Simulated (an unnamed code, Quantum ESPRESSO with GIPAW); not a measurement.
# Telling kinds of oxygen apart in amorphous B₄Si₁₃O₃₂

Amorphous boron-doped silica of composition B₄Si₁₃O₃₂, as a cell of 49 atoms that classical molecular dynamics quenched from the melt and PBE relaxed. Each point is one O atom, with its shielding from a GIPAW calculation (PBE, Quantum ESPRESSO), turned into a shift against liquid water by a line through measured crystals, and its coupling from the field gradient by the unnamed code.

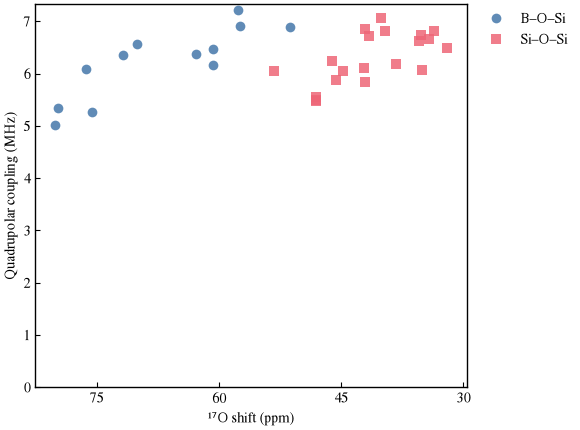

Oxygens in B–O–Si bridges average 67.0 ppm and oxygens in Si–O–Si bridges 41.3 ppm. They overlap on this axis, so a line's position alone doesn't always tell them apart. Computed so, ¹⁷O couplings come out about 10 to 20 % above those measured in silica. With so few atoms and so fast a quench the model tells how the surroundings show in the spectrum, not how common each is in a real glass.

Wall times in the study that this comes from, which may hold more runs than are used here (PBE, Si13B4O32, 49 atoms), on shared hosts:

| program | run | k-mesh | cutoff | hardware | wall time |
| --- | --- | --- | --- | --- | --- |
| unnamed code | cell relaxation | 2×2×2 | 420 eV | 4 threads of Arm Neoverse V1 | 8.9 min |
| unnamed code | SCF and fields at the nuclei | 2×2×2 | 420 eV | 4 threads of Arm Neoverse V1 | 43 s |

Each time is that of one step. Some steps read the files of earlier runs, which need not all be listed here.

[This study's Quantum ESPRESSO runs used a patched development version (8.0dev).]
